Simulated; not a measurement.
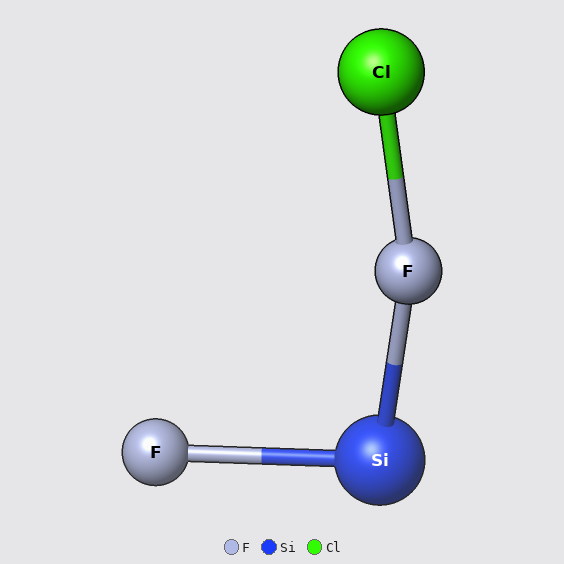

Starting geometry of the run.

Input:

```yaml
crystal:
  periodic: [false, false, false]
  atoms:
    - {symbol: F, position_ang: [1.243302, 0.171141, 0.832094]}
    - {symbol: Si, position_ang: [0.342049, -0.496298, -0.387783]}
    - {symbol: F, position_ang: [-0.886006, -1.082153, 0.557998]}
    - {symbol: Cl, position_ang: [-1.754288, -1.646707, 1.803697]}
basis:
  gaussian: {orbitals: def2-SVPD}
total_charge: -1
hamiltonian: {xc: pbe, dispersion: d4}
relax: {f_tol: 0.03, max_steps: 250}
```

It was started with:

```sh
dft run in.yaml --threads 2 --pin off --events-out ev --progress --plain --max-ram 4352MiB
```

Output (its end):

```
874 factors; their error is unknown
mean field -25815.82441333 eV, -948.7140485957 hartree, gradient 1.9e-5 eV, S^2 0.000000; 1 other end points of the search recorded, 0 dependent functions left out
the calculation of the forces begins
reference -25815.82445137 eV, -948.7140499934 hartree; 25, 25 occupied and 72, 72 virtual orbitals, 874 factors
Total energy: -25815.92643849 eV, -948.7177979511 hartree
Atom 0 at     1.072552    -0.044337     1.053946 Å, force     0.000338    -0.000426     0.001388 eV/Å
Atom 1 at     0.083674    -1.141149     0.166395 Å, force    -0.002011     0.001287    -0.001202 eV/Å
Atom 2 at    -1.063560     0.023359    -0.378196 Å, force     0.000788    -0.000160    -0.001678 eV/Å
Atom 3 at    -1.147608    -1.891890     1.963860 Å, force     0.000884    -0.000701     0.001492 eV/Å
Dipole moment:     0.024674     0.016785    -0.035765 e Å
```

Cost: the run behind this (4 atoms in its input) took 26 s on 2 threads of Arm Neoverse V1. The host was shared, so the time is rough. The program was a development build.
